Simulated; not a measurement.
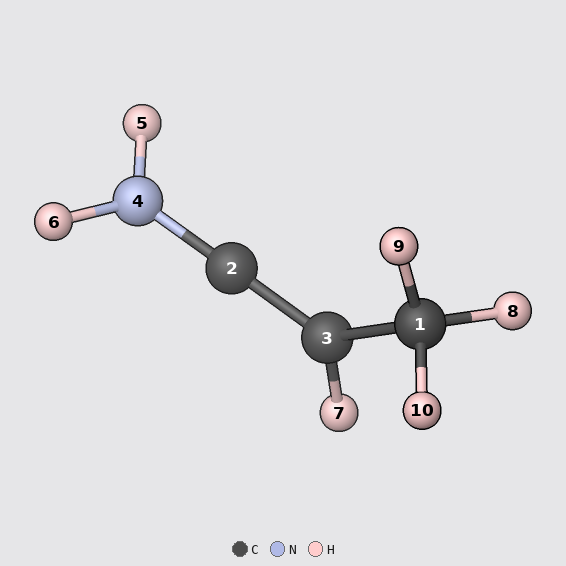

The atoms are numbered. The species has charge +1 and is a spin singlet. The computed structure is the end point of a PBE0-D4/def2-TZVP optimisation. No frequency run is at hand to confirm it as a minimum.

> What is the geometry at C3?

C3 has 3 neighbours (C1 at 1.50, C2 at 1.28, H7 at 1.09 Å); the arrangement is trigonal planar.

> What is the geometry at N4?

N4 has 3 neighbours (C2 at 1.25, H5 at 1.02, H6 at 1.02 Å); the arrangement is trigonal planar.

> Describe the coordination of atom 2.

C2 has 2 neighbours (C3 at 1.28, N4 at 1.25 Å); the arrangement is linear.

> How are the neighbours of atom 1 arranged?

C1 has 4 neighbours (C3 at 1.50, H8 at 1.09, H9 at 1.09, H10 at 1.09 Å); the arrangement is tetrahedral.

The PBE0-D4/def2-TZVP run behind this (10 atoms in its input) took 27 s (wall time) on 2 threads of Arm Neoverse V2. The host was shared with other jobs. The program was a development build.
